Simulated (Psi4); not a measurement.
Excited-state calculation, with input and output: P₂H₄

- system: P₂H₄
- method: TDDFT (BLYP)/6-31++G**, RKS, DKH2 (Psi4 1.11)

The geometry comes from this level: GFN2-xTB.

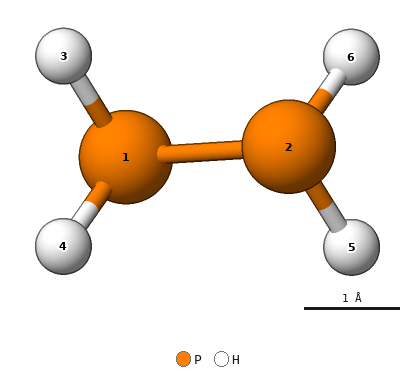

Fig. 1: The structure as given in the input (ball-and-stick view, seen on its broad side; atoms are numbered from 1 in the order of the input).

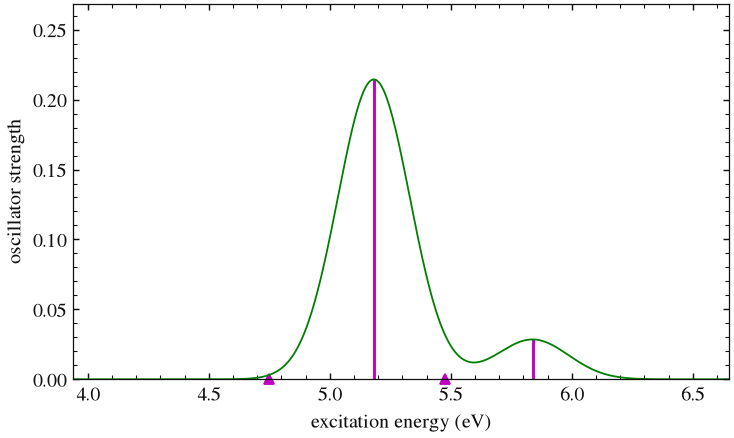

Fig. 2: Computed excitations as sticks (degenerate states added up, dark ones marked on the axis), with a Gaussian envelope of 0.35 eV full width at half maximum, scaled to the tallest. Of the 4 states the lowest lies at 4.75 eV (f = 0.000); the strongest line is at 5.18 eV, or 239 nm (f = 0.214).

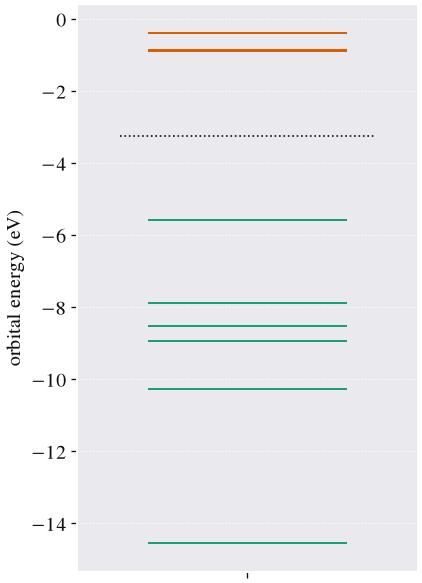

Fig. 3: Orbital energies near the frontier; the dotted line parts filled from empty levels, and levels within 0.02 eV of each other stand side by side. Highest filled −5.58 eV, lowest empty −0.90 eV, 4.68 eV apart.

These pictures come from the run below.

Input (h4p2.py):
```python
import psi4

psi4.set_memory(1600000000)
psi4.set_num_threads(1)
psi4.set_output_file('h4p2.out', False)

with open('h4p2.xyz') as f:
    atoms = ''.join(f.readlines()[2:])
m = psi4.geometry('0 1\n' + atoms + '')

psi4.set_options({
    'basis': '6-31++G**',
    'save_jk': True,
    'screening': 'density',
    'relativistic': 'dkh',
    'dkh_order': 2,
})

from psi4.driver.procrouting.response.scf_response import tdscf_excitations
result, w = psi4.energy("BLYP", return_wfn=True)
states = tdscf_excitations(w, states=4, tda=False)
for k, s in enumerate(states, 1):
    print(f"root {k}: {s['EXCITATION ENERGY'] * 27.211386:.4f} eV  f = {s['OSCILLATOR STRENGTH (LEN)']:.4f}  {s['SYMMETRY']}")
print(f'total energy {result:.8f} hartree = {result * 27.211386:.5f} eV')
```

File h4p2.xyz:
```
6
H4P2
P     -0.283120    -0.174900    -1.025310
P      0.283570     0.173040     1.022920
H     -1.638040     0.064280    -0.786220
H     -0.441740    -1.549570    -0.845880
H      1.639250    -0.062150     0.789640
H      0.440080     1.549300     0.844850
```

Command:
```bash
python h4p2.py
```

Log:
```
Psi4 1.11 release

Relativistic analytic gradients are not implemented yet, re-routing to finite differences.

   => Loading Basis Set <=

    Name: 6-31++G**
    Role: ORBITAL
    Keyword: BASIS

         ---------------------------------------------------------
                                   SCF
                              RKS Reference
                        1 Threads,   1525 MiB Core
         ---------------------------------------------------------

  ==> Geometry <==

    Molecular point group: c1
    Full point group: C1

    Geometry (in Angstrom), charge = 0, multiplicity = 1:

       Center              X                  Y                   Z               Mass
    ------------   -----------------  -----------------  -----------------  -----------------
         P           -0.283324378781    -0.174055234373    -1.024224521586    30.973761998420
         P            0.283365621219     0.173884765627     1.024005478414    30.973761998420
         H           -1.638244378781     0.065124765627    -0.785134521586     1.007825032230
         H           -0.441944378781    -1.548725234373    -0.844794521586     1.007825032230
         H            1.639045621219    -0.061305234373     0.790725478414     1.007825032230
         H            0.439875621219     1.550144765627     0.845935478414     1.007825032230

  Running in c1 symmetry.

  Rotational constants: A =      2.23565  B =      0.20788  C =      0.20635 [cm^-1]
  Rotational constants: A =  67023.20662  B =   6232.11898  C =   6186.35603 [MHz]
  Nuclear repulsion =   91.209731348264143

  Charge       = 0
  Multiplicity = 1
  Electrons    = 34
  Nalpha       = 17
  Nbeta        = 17

  ==> Algorithm <==

  SCF Algorithm Type is DF.
  DIIS enabled.
  MOM disabled.
  Fractional occupation disabled.
  Guess Type is SAD.
  Energy threshold   = 1.00e-06
  Density threshold  = 1.00e-06
  Integral threshold = 1.00e-12

  ==> Primary Basis <==

  Basis Set: 6-31++G**
    Blend: 6-31++G**
    Number of shells: 36
    Number of basis functions: 70
    Number of Cartesian functions: 70
    Spherical Harmonics?: false
    Max angular momentum: 2

  ==> DFT Potential <==

   => LibXC <=

    Version 7.1.2

   => Composite Functional: BLYP <=

    BLYP GGA Exchange-Correlation Functional

    Deriv               =              1
    GGA                 =           TRUE
    Meta                =          FALSE

    Exchange Hybrid     =          FALSE
    MP2 Hybrid          =          FALSE

   => Exchange Functionals <=

    1.0000     XC_GGA_X_B88

   => Correlation Functionals <=

    1.0000     XC_GGA_C_LYP

   => LibXC Density Thresholds  <==

    XC_GGA_C_LYP:  1.00E-14
    XC_GGA_X_B88:  1.00E-15

   => Molecular Quadrature <=

    Radial Scheme          =       TREUTLER
    Pruning Scheme         =           NONE
    Nuclear Scheme         =       TREUTLER

    Blocking Scheme        =         OCTREE
    BS radius alpha        =              1
    Pruning alpha          =              1
    Radial Points          =             75
    Spherical Points       =            302
    Total Points           =         131735
    Total Blocks           =           1039
    Max Points             =            255
    Max Functions          =             69
    Weights Tolerance      =       1.00E-15

   => Loading Basis Set <=

    Name: (6-31++G** AUX)
    Role: JKFIT
    Keyword: DF_BASIS_SCF

   => Loading Basis Set <=

    Name: (6-31++G** AUX)
    Role: DECON
    Keyword: BASIS_RELATIVISTIC

  ==> Integral Setup <==

  DFHelper Memory: AOs need 0.019 GiB; user supplied 0.890 GiB.
  SCF_SUBTYPE=INCORE selected. In-core MEM_DF algorithm will be used.
  Using in-core AOs.

  ==> MemDFJK: Density-Fitted J/K Matrices <==

    J tasked:                   Yes
    K tasked:                    No
    wK tasked:                   No
    Memory [MiB]:               911
    Algorithm:                 Core
    Schwarz Cutoff:           1E-12
    Mask sparsity (%):       0.0408
    Fitting Condition:        1E-10

   => Auxiliary Basis Set <=

  Basis Set: (6-31++G** AUX)
    Blend: AUG-CC-PVDZ-JKFIT
    Number of shells: 128
    Number of basis functions: 440
    Number of Cartesian functions: 440
    Spherical Harmonics?: false
    Max angular momentum: 3

  Cached 100.0% of DFT collocation blocks in 0.228 [GiB].

    Computing 2-order Douglas-Kroll-Hess integrals.
    Adding Douglas-Kroll-Hess corrections to the potential integrals.
  Minimum eigenvalue in the overlap matrix is 3.4772673749E-04.
  Reciprocal condition number of the overlap matrix is 3.9296409839E-05.
    Using symmetric orthogonalization.

  ==> Pre-Iterations <==

  SCF Guess: Superposition of Atomic Densities via on-the-fly atomic UHF (no occupation information).

   -------------------------
    Irrep   Nso     Nmo
   -------------------------
     A         70      70
   -------------------------
    Total      70      70
   -------------------------

  ==> Iterations <==

                           Total Energy        Delta E     RMS |[F,P]|

   @DF-RKS iter SAD:  -686.25268301100152   -6.86253e+02   0.00000e+00
   @DF-RKS iter   1:  -686.33613762835705   -8.34546e-02   5.93725e-03 ADIIS/DIIS
   @DF-RKS iter   2:  -686.31462977308672    2.15079e-02   6.49062e-03 ADIIS/DIIS
   @DF-RKS iter   3:  -686.46314731003224   -1.48518e-01   8.16584e-04 ADIIS/DIIS
   @DF-RKS iter   4:  -686.46572007058364   -2.57276e-03   1.12182e-04 ADIIS/DIIS
   @DF-RKS iter   5:  -686.46576702046912   -4.69499e-05   2.05328e-05 DIIS
   @DF-RKS iter   6:  -686.46576858738388   -1.56691e-06   4.21863e-06 DIIS
   @DF-RKS iter   7:  -686.46576864429699   -5.69131e-08   1.14769e-06 DIIS
   @DF-RKS iter   8:  -686.46576864838823   -4.09125e-09   5.29583e-07 DIIS
  Energy and wave function converged.

  ==> Post-Iterations <==

   Electrons on quadrature grid:
      Ntotal   =   34.0000044442 ; deviation = 4.444e-06

    Orbital Energies [Eh]
    ---------------------

    Doubly Occupied:

       1A    -76.622417     2A    -76.622358     3A     -6.352247
       4A     -6.352158     5A     -4.547223     6A     -4.547054
       7A     -4.546989     8A     -4.546897     9A     -4.542509
      10A     -4.542400    11A     -0.637740    12A     -0.534916
      13A     -0.377640    14A     -0.328572    15A     -0.312842
      16A     -0.289267    17A     -0.205013

    Virtual:

      18A     -0.033067    19A     -0.031405    20A     -0.014206
      21A      0.002379    22A      0.009707    23A      0.027116
      24A      0.031676    25A      0.040945    26A      0.054328
      27A      0.062727    28A      0.090478    29A      0.091970
      30A      0.105213    31A      0.117345    32A      0.119424
      33A      0.199613    34A      0.203375    35A      0.354056
      36A      0.365647    37A      0.374356    38A      0.388277
      39A      0.409773    40A      0.436382    41A      0.499974
      42A      0.506049    43A      0.555377    44A      0.580105
      45A      0.592286    46A      0.653461    47A      0.654484
      48A      0.677857    49A      0.706096    50A      0.765188
      51A      0.779626    52A      0.931757    53A      1.064803
      54A      1.112282    55A      1.155736    56A      1.168906
      57A      1.939356    58A      1.949221    59A      1.992415
      60A      2.011174    61A      2.067573    62A      2.133447
      63A      2.151435    64A      2.160738    65A      2.633035
      66A      2.634338    67A      2.729039    68A      2.730956
      69A      3.390759    70A      3.481373

    Final Occupation by Irrep:
              A
    DOCC [    17 ]
    NA   [    17 ]
    NB   [    17 ]

  @DF-RKS Final Energy:  -686.46576864838823

   => Energetics <=

    Nuclear Repulsion Energy =             91.2097313482641425
    One-Electron Energy =               -1129.3444854208510151
    Two-Electron Energy =                 399.6431996548426469
    DFT Exchange-Correlation Energy =     -47.9742142306439234
    Empirical Dispersion Energy =           0.0000000000000000
    VV10 Nonlocal Energy =                  0.0000000000000000
    Total Energy =                       -686.4657686483882344

Computation Completed

Properties will be evaluated at   0.000000,   0.000000,   0.000000 [a0]

Properties computed using the SCF density matrix

 Multipole Moments:

 ------------------------------------------------------------------------------------
     Multipole            Electronic (a.u.)      Nuclear  (a.u.)        Total (a.u.)
 ------------------------------------------------------------------------------------

 L = 1.  Multiply by 2.5417464519 to convert [e a0] to [Debye]
 Dipole X            :          0.0017911           -0.0012262            0.0005649
 Dipole Y            :         -0.0057418            0.0050683           -0.0006735
 Dipole Z            :         -0.0074013            0.0065125           -0.0008888
 Magnitude           :                                                    0.0012501

 ------------------------------------------------------------------------------------

	total time  =          2 seconds =       0.03 minutes

******************************************************************************************
**********                               WARNING                                **********
**********       The names of excited state variables changed between 1.5       **********
**********     and 1.6. For a quick solution, remove the symmetry specifier     **********
**********   from the variable name. For full details, see 'Notes on Psivars'   **********
**********                        in the documentation.                         **********
******************************************************************************************

         ---------------------------------------------------------
                         TDSCF excitation energies
         ---------------------------------------------------------

  ==> Options <==

     Residual threshold  : 1.0000e-04
     Initial guess       : denominators
     Reference           : RHF
     Solver type         : RPA (Hamiltonian)

  ==> Requested Excitations <==

      4 singlet states with A symmetry

  ==> Seeking the lowest 4 singlet states with A symmetry

                        Generalized Hamiltonian Solver

  ==> Options <==

    Max number of iterations        = 60
    Eigenvector tolerance           = 1.0000e-04
    Max number of expansion vectors = 800

  => Iterations <=
                              Max[D[value]]     Max[|R|]   # vectors
  HamiltonianSolver iter   1:   2.17149e-01  8.78559e-02     16
  HamiltonianSolver iter   2:   4.13404e-03  3.32332e-02     20
  HamiltonianSolver iter   3:   2.26984e-04  9.68377e-03     28
  HamiltonianSolver iter   4:   1.50238e-05  3.99958e-03     36
  HamiltonianSolver iter   5:   1.85391e-06  1.68196e-03     44
  HamiltonianSolver iter   6:   2.37774e-07  7.51634e-04     52
  HamiltonianSolver iter   7:   3.94885e-08  3.35141e-04     60
  HamiltonianSolver iter   8:   8.41294e-09  1.01425e-04     66
  HamiltonianSolver iter   9:   9.46664e-10  5.19113e-05     68      Converged

******************************************************************************************
**********                               WARNING                                **********
**********  Length-gauge rotatory strengths are **NOT** gauge-origin invariant  **********
******************************************************************************************

                                    Excitation Energy         Total Energy        Oscillator Strength             Rotatory Strength
     #   Sym: GS->ES (Trans)        au              eV              au          au (length)    au (velocity)    au (length)    au (velocity)
    ---- -------------------- --------------- --------------- --------------- --------------- --------------- --------------- ---------------
     1        A->A (1 A)       0.17456         4.74993        -686.29121       0.0000          0.0000          0.0010          0.0015
     2        A->A (1 A)       0.19043         5.18179        -686.27534       0.2144          0.2689         -0.0005         -0.0006
     3        A->A (1 A)       0.20116         5.47386        -686.26461       0.0000          0.0000         -0.0006         -0.0006
     4        A->A (1 A)       0.21452         5.83746        -686.25125       0.0285          0.0525         -0.0008         -0.0010

Contributing excitations and de-excitations
Only contributions with abs(coeff) > 1.00e-01 will be printed:

Excited State    1 (1 A):   0.17456 au   261.02 nm f = 0.0000
  Sums of squares: Xssq =  1.000525e+00; Yssq =  5.252287e-04; Xssq - Yssq =  1.000000e+00
     17a  ->  18a     0.997580 (99.517%)

Excited State    2 (1 A):   0.19043 au   239.27 nm f = 0.2144
  Sums of squares: Xssq =  1.003949e+00; Yssq =  3.949070e-03; Xssq - Yssq =  1.000000e+00
     15a  ->  19a     0.103707 ( 1.076%)
     17a  ->  19a     0.936143 (87.636%)
     17a  ->  22a     0.297475 ( 8.849%)
     17a  ->  25a     0.142346 ( 2.026%)

Excited State    3 (1 A):   0.20116 au   226.50 nm f = 0.0000
  Sums of squares: Xssq =  1.002225e+00; Yssq =  2.224792e-03; Xssq - Yssq =  1.000000e+00
     16a  ->  21a     0.114825 ( 1.318%)
     17a  ->  20a    -0.988944 (97.801%)

Excited State    4 (1 A):   0.21452 au   212.39 nm f = 0.0285
  Sums of squares: Xssq =  1.001265e+00; Yssq =  1.265419e-03; Xssq - Yssq =  1.000000e+00
     16a  ->  20a     0.145553 ( 2.119%)
     17a  ->  21a    -0.970771 (94.240%)
     17a  ->  23a    -0.174734 ( 3.053%)

******************************************************************************************
**********                               WARNING                                **********
**********       The names of excited state variables changed between 1.5       **********
**********     and 1.6. For a quick solution, remove the symmetry specifier     **********
**********   from the variable name. For full details, see 'Notes on Psivars'   **********
**********                        in the documentation.                         **********
******************************************************************************************
```

Results in brief:

| quantity | value |
| --- | --- |
| outcome | converged |
| total energy | −686.465769 hartree |
| basis functions | 70 |
| HOMO | −5.58 eV |
| LUMO | −0.90 eV |
| dipole moment | 0.00 D |
| lowest excitation | 4.75 eV |
| hardware | 1 thread of Intel Xeon (Granite Rapids), 16 GiB of memory available, shared host |
| wall time | 10 s |
| peak memory | 0.46 GiB |

Notes:

Settings chosen away from the usual ones: screening set to density.
